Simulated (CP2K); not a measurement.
# C2H7NSe (SMILES CNC[SeH]) at PM6

What is the energy change on altering one bond length of C2H7NSe at PM6? 

The calculation is run with CP2K 2026.2.

2 further runs of the same task are left out: 2 that didn't finish.

## 1. Starting point

The species is C2H7NSe (11 atoms), meant as a singlet with charge 0. SMILES: `CNC[SeH]`. The shape comes from a force field and isn't a relaxed structure. This is one conformer, not always the lowest.

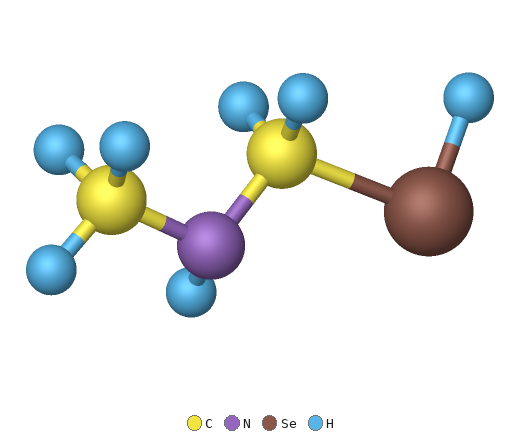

The structure, seen from a chosen angle (carbon yellow, nitrogen purple, selenium brown, hydrogen blue).

## 2. Energy and gradient at PM6

Input file job.inp:

```
&global
   project_name job
   run_type ENERGY_FORCE
   print_level MEDIUM
&end

&force_eval
   method Quickstep
   &dft
      charge 0
      multiplicity 1
      ! Quickstep
      &qs
         method PM6
         eps_default 1.0E-10
         &se
            &coulomb
               cutoff [angstrom] 50
               rc_range [angstrom] 0
            &end
            &exchange
               cutoff [angstrom] 50
               rc_range [angstrom] 0
            &end
         &end
      &end
      ! isolated system
      &poisson
         periodic NONE
         poisson_solver ANALYTIC
      &end
      ! self-consistent field
      &scf
         scf_guess ATOMIC
         eps_scf 1.0E-06
         max_scf 30
         &ot ON
            minimizer DIIS
            preconditioner FULL_ALL
         &end
         &outer_scf
            eps_scf 1.0E-06
            max_scf 8
         &end
      &end
      &print
         &moments
            periodic F
            reference COM
            max_moment 1
         &end
         &mo_cubes
            nlumo 1
            nhomo -1
            write_cube F
         &end
         &hirshfeld OFF
         &end
      &end
   &end
   &subsys
      &cell
         abc [angstrom] 18.7 21 18.1
         periodic NONE
      &end
      &coord
         C     -0.469500     1.452500     0.232100
         N     -0.351900     0.133200     0.729000
         C      0.370500    -0.672000    -0.245000
         Se     0.756000    -2.445500     0.495100
         H     -1.103100     2.085300     0.933600
         H     -1.062800     1.509900    -0.751300
         H      0.497600     1.990900     0.097400
         H     -1.263300    -0.267800     0.820400
         H      1.404400    -0.203500    -0.379500
         H     -0.150200    -0.762100    -1.167500
         H      1.437700    -2.878100    -0.743700
      &end
      &topology
         &center_coordinates
         &end
      &end
   &end
   ! extra output
   &print
      &forces ON
      &end
   &end
&end
```

Launch:

```bash
$ OMP_NUM_THREADS=1 cp2k.psmp -i job.inp -o job.out
```

Log:

```text
CP2K| version string:                                       CP2K version 2026.2
[...]
 GLOBAL| Method name                                                        CP2K
[...]
 GLOBAL| Run type                                                   ENERGY_FORCE
[...]
                             - Atoms:                                         11
[...]
                             - Spherical basis functions:                     23
[...]
 Number of electrons:                                                         26
[...]
     1 OT DIIS     0.15E+00    0.0     0.32359120       -19.5354155383 -1.95E+01
[...]
     8 OT DIIS     0.15E+00    0.0     0.00000081       -24.2729187907 -6.46E-10
  *** SCF run converged in     8 steps ***
  Core-core repulsion energy [eV]:                           1651.95665943146946
  Core Hamiltonian energy [eV]:                             -1026.31711848436407
  Two-electron integral energy [eV]:                        -2572.27850295945018
  Electronic energy [eV]:                                   -2312.45636996408894
  Total energy [eV]:                                         -660.49971053261959
  Atomic reference energy [eV]:                               661.24896809763698
  Heat of formation [kcal/mol]:                                17.27829128545153
[...]
 SE_DIPOLE| Moment [Debye]          0.57303660      -0.89478754       2.74248796
 SE_DIPOLE| Derivative [a.u.]       0.00000000       0.00000000       0.00000000
 *** WARNING in qs_scf_post_se.F:140 :: Printing of MO cube files not ***
 *** implemented for Semi-Empirical method.                           ***
 ENERGY| Total FORCE_EVAL ( QS ) energy [hartree]            -24.272918790741230
 FORCES| Atomic forces [hartree/bohr]
 FORCES|   Atom     x               y               z               |f|
 FORCES|      1 -3.05746321E-02  7.34398670E-02 -2.76224470E-02   8.42093924E-02
 FORCES|      2  6.22306495E-03 -3.12442662E-02  3.12858631E-02   4.46512703E-02
 FORCES|      3  4.13122428E-02 -8.37873381E-03  1.42160121E-03   4.21773107E-02
 FORCES|      4  4.33602162E-03 -1.80312766E-02  2.01484810E-03   1.86544266E-02
 FORCES|      5  1.08637485E-02 -6.49455349E-03 -5.14441981E-03   1.36625514E-02
 FORCES|      6  1.26099742E-02  4.26128736E-03  1.15325371E-02   1.76116277E-02
 FORCES|      7 -5.41201878E-03 -5.49583715E-03  1.83815252E-03   7.92924826E-03
 FORCES|      8 -2.02806299E-02 -6.08271264E-03  1.08903417E-02   2.38097225E-02
 FORCES|      9 -1.09690551E-02 -7.45767243E-04 -5.62597147E-03   1.23502183E-02
 FORCES|     10 -5.46376194E-03 -2.43203059E-03 -2.41812738E-02   2.49098669E-02
 FORCES|     11 -2.64495432E-03  1.20402339E-03  3.59076834E-03   4.61942344E-03
 FORCES| Sum    -5.27355937E-16 -5.82867088E-16 -8.32667268E-17
 FORCES| Total atomic force                                       7.90424996E-16
[...]
```

Run time: 0.42 s. Hardware: 1 thread of Arm Neoverse V2, shared host.

## 3. The distorted shape at the same level

Input file mol.inp:

```
&GLOBAL
 PROJECT mol
 RUN_TYPE ENERGY_FORCE
 PRINT_LEVEL MEDIUM
&END GLOBAL

&FORCE_EVAL
 METHOD Quickstep
 &DFT
  CHARGE 0
  MULTIPLICITY 1
  &QS
   METHOD PM6
   EPS_DEFAULT 1.0E-10
   &SE
    &COULOMB
     CUTOFF [angstrom] 50
     RC_RANGE [angstrom] 0
    &END COULOMB
    &EXCHANGE
     CUTOFF [angstrom] 50
     RC_RANGE [angstrom] 0
    &END EXCHANGE
   &END SE
  &END QS
  &POISSON
   PERIODIC NONE
   POISSON_SOLVER ANALYTIC
  &END POISSON
  &SCF
   SCF_GUESS ATOMIC
   EPS_SCF 1.0E-06
   MAX_SCF 30
   &OT ON
    MINIMIZER DIIS
    PRECONDITIONER FULL_ALL
   &END OT
   &OUTER_SCF
    EPS_SCF 1.0E-06
    MAX_SCF 8
   &END OUTER_SCF
  &END SCF
  &PRINT
   &MOMENTS
    PERIODIC F
    REFERENCE COM
    MAX_MOMENT 1
   &END MOMENTS
   &MO_CUBES
    NLUMO 1
    NHOMO -1
    WRITE_CUBE F
   &END MO_CUBES
   &HIRSHFELD OFF
   &END HIRSHFELD
  &END PRINT
 &END DFT
 &SUBSYS
  &CELL
   ABC [angstrom] 19.2 21.6 18.8
   PERIODIC NONE
  &END CELL
  &COORD
   C      0.164116     0.819684    -0.469418
   N      0.281716    -0.499616     0.027482
   C      1.004116    -1.304816    -0.946518
   Se     1.389616    -3.078316    -0.206418
   H     -1.103100     2.085300     0.933600
   H     -0.429184     0.877084    -1.452818
   H      1.131216     1.358084    -0.604118
   H     -0.629684    -0.900616     0.118882
   H      2.038016    -0.836316    -1.081018
   H      0.483416    -1.394916    -1.869018
   H      2.071316    -3.510916    -1.445218
  &END COORD
  &TOPOLOGY
   &CENTER_COORDINATES
   &END CENTER_COORDINATES
  &END TOPOLOGY
 &END SUBSYS
 &PRINT
  &FORCES ON
  &END FORCES
 &END PRINT
&END FORCE_EVAL
```

Launch:

```bash
$ OMP_NUM_THREADS=1 cp2k.psmp -i mol.inp -o mol.out
```

Log (excerpt; [...] marks lines left out):

```text
CP2K| version string:                                       CP2K version 2026.2
[...]
 GLOBAL| Method name                                                        CP2K
[...]
 GLOBAL| Run type                                                   ENERGY_FORCE
[...]
                             - Atoms:                                         11
[...]
                             - Spherical basis functions:                     23
[...]
 Number of electrons:                                                         26
[...]
     1 OT DIIS     0.15E+00    0.0     0.31428060       -19.6199962860 -1.96E+01
[...]
    12 OT DIIS     0.15E+00    0.0     0.00000038       -24.0735170548 -9.05E-11
  *** SCF run converged in    12 steps ***
  Core-core repulsion energy [eV]:                           1610.84263774673809
  Core Hamiltonian energy [eV]:                             -1018.17812678534710
  Two-electron integral energy [eV]:                        -2495.47644863318146
  Electronic energy [eV]:                                   -2265.91635110193783
  Total energy [eV]:                                         -655.07371335519974
  Atomic reference energy [eV]:                               661.24896809763698
  Heat of formation [kcal/mol]:                               142.40476864483816
[...]
 SE_DIPOLE| Moment [Debye]          1.00492007      -1.29331873       2.20405390
 SE_DIPOLE| Derivative [a.u.]       0.00000000       0.00000000       0.00000000
 *** WARNING in qs_scf_post_se.F:140 :: Printing of MO cube files not ***
 *** implemented for Semi-Empirical method.                           ***
 ENERGY| Total FORCE_EVAL ( QS ) energy [hartree]            -24.073517054796980
[...]
```

Wall time 0.44 s (1 thread of Arm Neoverse V2, shared host).

## 4. What came out

At PM6:

| quantity | value |
| --- | --- |
| first shape: total energy | -24.27292 Eh |
| first shape: dipole moment | 2.94 D |
| first shape: heat of formation at this unrelaxed shape | 17.3 kcal/mol |
| first shape: largest force on an atom | 4.330 eV/Å |
| distorted shape: total energy | -24.07352 Eh |
| distorted shape: dipole moment | 2.75 D |
| distorted shape: heat of formation at this unrelaxed shape | 142.4 kcal/mol |
| distorted shape: largest force on an atom | 3.883 eV/Å |
| energy change with the C1–H5 bond stretched from 1.138 to 2.275 Å | 5.426 eV |

One bond (distorted shape) is far stretched, which a spin-restricted single reference describes badly. With the C1–H5 bond stretched from 1.138 to 2.275 Å the energy rises by 5.43 eV (125 kcal/mol). The first shape isn't relaxed at this level, so the change isn't measured from a minimum. A restricted reference can't describe the breaking bond well at this length. The largest force (first shape) is 4.33 eV/Å: the shape isn't a stationary point for this species at this level.
